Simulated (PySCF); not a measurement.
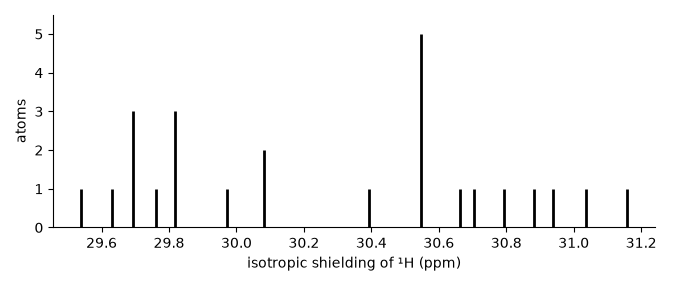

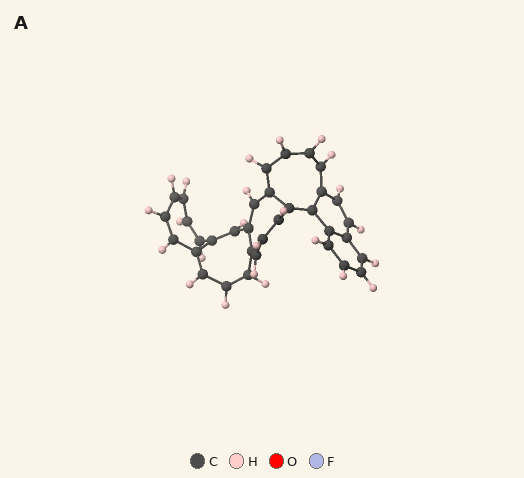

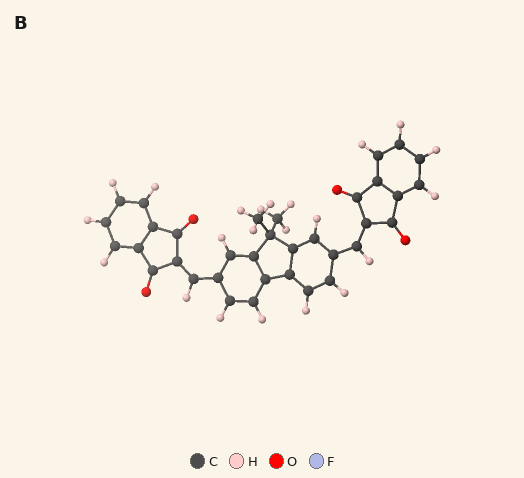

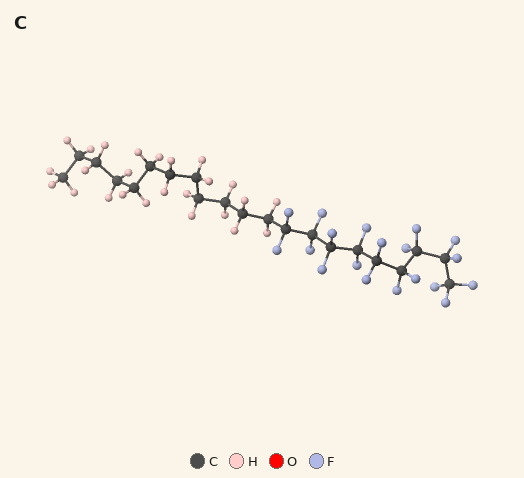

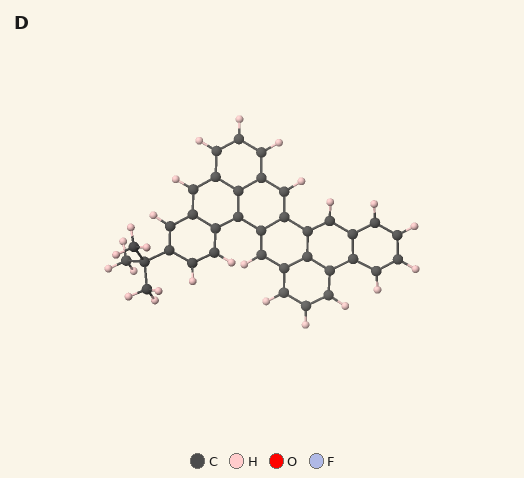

The sticks are computed shieldings of one of the molecules, for one fixed geometry (GFN2-xTB) with near-equal lines merged to their mean. Low shielding means a high chemical shift. Method: GIAO KT3/pcSseg-1 NMR shielding, non-relativistic, gas phase (PySCF 2.14.0).

### Which molecule gives this pattern?

C, `CCCCCCCCCCCCC(F)(F)C(F)(F)C(F)(F)C(F)(F)C(F)(F)C(F)(F)C(F)(F)C(F)(F)C(F)(F)F`. Its 25 H atoms give lines at 29.54, 29.63, 29.69 (3 atoms), 29.76, 29.82 (3 atoms), 29.97, 30.08 (2 atoms), 30.39, 30.55 (5 atoms), 30.66, 30.70, 30.79, 30.88, 30.94, 31.04, 31.16 ppm.

Time and hardware: 4 timed runs behind this (KT3/pcSseg-1 NMR shielding; inputs of 58 to 65 atoms) took 50 s to 4 min of wall time each, on 2 to 4 threads of various Arm Neoverse and Intel Xeon processors. The hosts were shared, so the times are rough.
